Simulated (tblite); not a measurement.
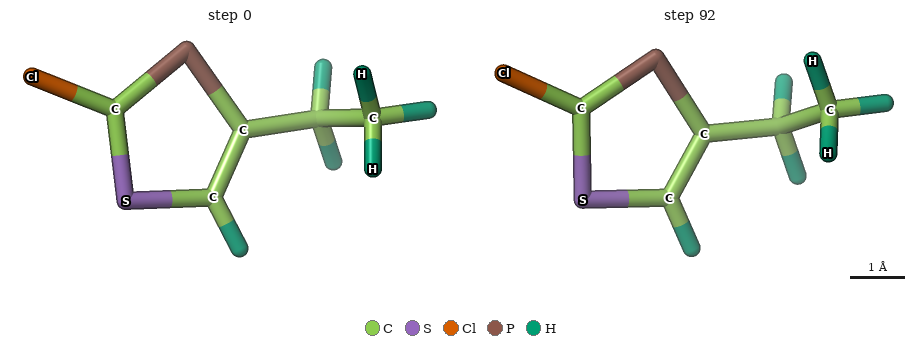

The structure of C5H6ClPS before (left) and after (right) a relaxation, at one scale.

The picture is a stick view, seen face on.

Method: GFN2-xTB geometry optimisation, gas phase in tblite 0.8.0. 

Q: What changed between the two?

A: An H atom moves most after the best rigid fit: 0.44 Å. By element the largest moves are H 0.44 Å, P 0.34 Å, Cl 0.33 Å, C 0.23 Å, S 0.22 Å. Near-neighbour distances that change, for instance: C–P 1.808 → 1.714 Å, C–P 1.850 → 1.784 Å, C–C 1.390 → 1.352 Å, C–C 1.520 → 1.500 Å. Among the angles between lasting bonds that change: C–P–C 88.5° → 92.3°, C–C–P 118.1° → 120.5°, S–C–P 121.1° → 119.1°. Groups turn about C–C by about 25°. After 92 geometry steps the energy has fallen by 27.3 kJ/mol.

Timing: the GFN2-xTB geometry optimisation behind this (14 atoms in its input) took 0.59 s of wall time on one thread of Arm Neoverse V2, with a peak memory of 0.18 GiB. The host was shared with other jobs.
